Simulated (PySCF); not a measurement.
**C₄H₇N: one change and its effect**

System: C₄H₇N.
Method of run 1: GIAO PBE0/cc-pVDZ NMR shielding, non-relativistic, gas phase (PySCF 2.14.0).

The geometry comes from this level: PBE0-D3(BJ)/def2-SVP. Text and figures count atoms from 1; the logs count them from 0 in places.

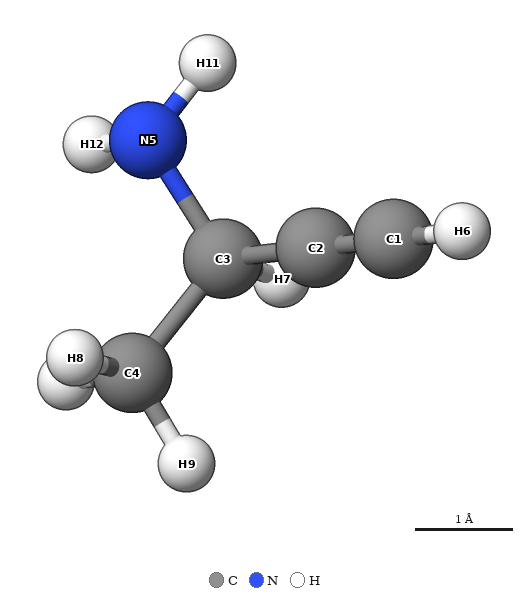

Figure 1. The input geometry (ball-and-stick view, seen at a tilt; atoms are numbered from 1 in the order of the input). Bond lengths as drawn: C–C 1.21 to 1.53 Å, C–H 1.07 to 1.11 Å, C–N 1.46 Å and H–N 1.02 Å.

**The input, run 1**
```
{"job": {"kind": "nmr", "xc": "PBE0", "basis": "cc-pVDZ", "pop": true}, "charge": 0, "multiplicity": 1}
C      1.210644     2.189671     0.147813
C      0.522874     1.201806     0.018210
C     -0.314980     0.011741    -0.162700
C      0.473765    -1.263057     0.127744
N     -1.468568     0.081641     0.724980
H      1.823993     3.063036     0.269575
H     -0.593259    -0.004762    -1.240156
H      0.794914    -1.268968     1.178728
H      1.357181    -1.339434    -0.521341
H     -0.160660    -2.146175    -0.047651
H     -1.989121     0.940300     0.557117
H     -2.100326    -0.689825     0.516732
```

The first line tells a small driver script what to run in PySCF; the rest is the geometry in Å.

Hardware: 1 CPU thread, shared host.

**Output (run 1)**
```
coarse grid: 9752 points
cycle   1  E = -211.0057709552  dE =  5.049e-01  |g| = 4.319e-01  |ddm| = 6.425e+00
cycle   2  E = -211.0051783317  dE =  5.926e-04  |g| = 4.503e-01  |ddm| = 1.532e+00
cycle   3  E = -211.0530936165  dE = -4.792e-02  |g| = 4.990e-02  |ddm| = 7.637e-01
cycle   4  E = -211.0535790447  dE = -4.854e-04  |g| = 1.849e-02  |ddm| = 9.997e-02
cycle   5  E = -211.0536601194  dE = -8.107e-05  |g| = 4.414e-03  |ddm| = 3.770e-02
cycle   6  E = -211.0536622863  dE = -2.167e-06  |g| = 3.340e-03  |ddm| = 9.266e-03
cycle   7  E = -211.0536650044  dE = -2.718e-06  |g| = 6.086e-04  |ddm| = 4.376e-03
final grid: 93432 points
cycle   8  E = -211.0627546344  dE = -2.060e-05  |g| = 7.283e-03  |ddm| = 5.574e-02
cycle   9  E = -211.0627456229  dE =  9.012e-06  |g| = 9.516e-03  |ddm| = 2.745e-02
cycle  10  E = -211.0627669421  dE = -2.132e-05  |g| = 2.540e-03  |ddm| = 1.562e-02
cycle  11  E = -211.0627685623  dE = -1.620e-06  |g| = 2.969e-04  |ddm| = 3.340e-03
cycle  12  E = -211.0627685831  dE = -2.081e-08  |g| = 8.462e-05  |ddm| = 5.901e-04
cycle  13  E = -211.0627685848  dE = -1.668e-09  |g| = 2.175e-05  |ddm| = 1.561e-04
cycle  14  E = -211.0627685849  dE = -1.025e-10  |g| = 7.050e-06  |ddm| = 4.361e-05
converged SCF energy = -211.0627685849

GIAO shielding tensors (ppm)
atom      isotropic    diamagn.    paramagn.     s11        s22        s33       span
  0 C      126.700     267.244    -140.544     65.046     68.282    246.771    181.725
  1 C      112.419     250.013    -137.594     16.968     22.745    297.543    280.575
  2 C      154.875     247.207     -92.332    143.764    148.937    171.924     28.160
  3 C      171.213     244.711     -73.498    155.063    164.237    194.338     39.275
  4 N      227.403     306.620     -79.218    185.784    242.750    253.674     67.890
  5 H       29.497      33.940      -4.443     24.729     24.950     38.811     14.082
  6 H       27.325      30.149      -2.824     23.766     25.648     32.560      8.794
  7 H       29.909      28.919       0.990     27.091     28.216     34.418      7.327
  8 H       30.085      29.048       1.037     26.245     28.243     35.766      9.520
  9 H       30.422      29.273       1.149     26.537     28.426     36.302      9.765
 10 H       30.897      29.726       1.171     24.013     29.022     39.655     15.642
 11 H       31.464      30.100       1.364     24.363     29.481     40.547     16.184
```

For run 2 the input was changed thus:
```diff
-"basis": "cc-pVDZ"
+"basis": "IGLO-III"
```

How does run 2 compare with run 1?

The total energy of run 2 is 47.5 kcal/mol lower, which measures the change of settings and not a stability. The HOMO goes from −6.83 to −7.17 eV. The LUMO goes from 1.20 to 0.36 eV. The dipole moment goes from 1.47 to 1.51 D. Of all shieldings, the largest change is that of C2, by −21.4 ppm. The number of SCF iterations is the same. The basis functions go from 105 to 245.

**Output (run 2)**
```
coarse grid: 9752 points
cycle   1  E = -211.0884666137  dE =  4.587e-01  |g| = 4.705e-01  |ddm| = 2.229e+00
cycle   2  E = -211.0794881933  dE =  8.978e-03  |g| = 5.186e-01  |ddm| = 7.315e-01
cycle   3  E = -211.1402538927  dE = -6.077e-02  |g| = 6.472e-02  |ddm| = 4.205e-01
cycle   4  E = -211.1408609892  dE = -6.071e-04  |g| = 3.197e-02  |ddm| = 5.941e-02
cycle   5  E = -211.1410684624  dE = -2.075e-04  |g| = 9.909e-03  |ddm| = 2.438e-02
cycle   6  E = -211.1410871196  dE = -1.866e-05  |g| = 4.866e-03  |ddm| = 6.304e-03
cycle   7  E = -211.1410926820  dE = -5.562e-06  |g| = 5.628e-04  |ddm| = 2.376e-03
final grid: 93432 points
cycle   8  E = -211.1383887687  dE = -6.801e-05  |g| = 7.088e-03  |ddm| = 6.501e-02
cycle   9  E = -211.1383817722  dE =  6.997e-06  |g| = 8.879e-03  |ddm| = 1.177e-02
cycle  10  E = -211.1383994080  dE = -1.764e-05  |g| = 2.088e-03  |ddm| = 6.386e-03
cycle  11  E = -211.1384003853  dE = -9.773e-07  |g| = 5.891e-04  |ddm| = 1.083e-03
cycle  12  E = -211.1384004605  dE = -7.524e-08  |g| = 1.820e-04  |ddm| = 3.591e-04
cycle  13  E = -211.1384004678  dE = -7.316e-09  |g| = 3.249e-05  |ddm| = 1.204e-04
cycle  14  E = -211.1384004681  dE = -2.107e-10  |g| = 9.369e-06  |ddm| = 3.231e-05
converged SCF energy = -211.1384004681

GIAO shielding tensors (ppm)
atom      isotropic    diamagn.    paramagn.     s11        s22        s33       span
  0 C      108.696     269.856    -161.161     40.135     43.475    242.477    202.341
  1 C       91.000     253.308    -162.308    -15.532    -10.223    298.755    314.287
  2 C      141.171     247.606    -106.435    130.177    134.572    158.763     28.586
  3 C      158.049     247.137     -89.088    140.657    150.466    183.023     42.366
  4 N      210.066     311.666    -101.600    168.851    222.404    238.942     70.090
  5 H       29.430      31.069      -1.639     24.619     24.748     38.923     14.304
  6 H       27.159      30.288      -3.129     23.569     25.529     32.379      8.810
  7 H       29.992      29.229       0.764     27.187     28.378     34.413      7.226
  8 H       30.069      29.093       0.976     26.175     28.143     35.891      9.715
  9 H       30.431      29.080       1.351     26.475     28.384     36.435      9.960
 10 H       30.544      29.101       1.442     23.685     28.616     39.330     15.645
 11 H       31.085      29.842       1.244     24.190     28.799     40.266     16.076
```

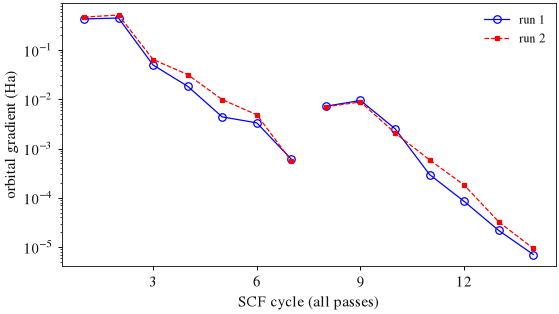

Figure 2. Convergence of the two runs: orbital gradient against the SCF cycle. A break in a curve parts two SCF passes (coarse and final grid). Run 1 takes 14 cycles in all, and run 2 takes 14.

**The two runs side by side**

```tsv
quantity	run 1	run 2
outcome	converged	converged
total energy (hartree)	−211.062769	−211.138400
HOMO (eV)	−6.83	−7.17
LUMO (eV)	1.20	0.36
dipole moment (D)	1.47	1.51
shielding of C1 (ppm)	126.7	108.7
shielding of C2 (ppm)	112.4	91.0
shielding of C3 (ppm)	154.9	141.2
shielding of C4 (ppm)	171.2	158.0
shielding of N5 (ppm)	227.4	210.1
shielding of H11 (ppm)	30.9	30.5
shielding of H12 (ppm)	31.5	31.1
SCF iterations	14	14
basis functions	105	245
wall time (shared host)	12 s	36 s
```
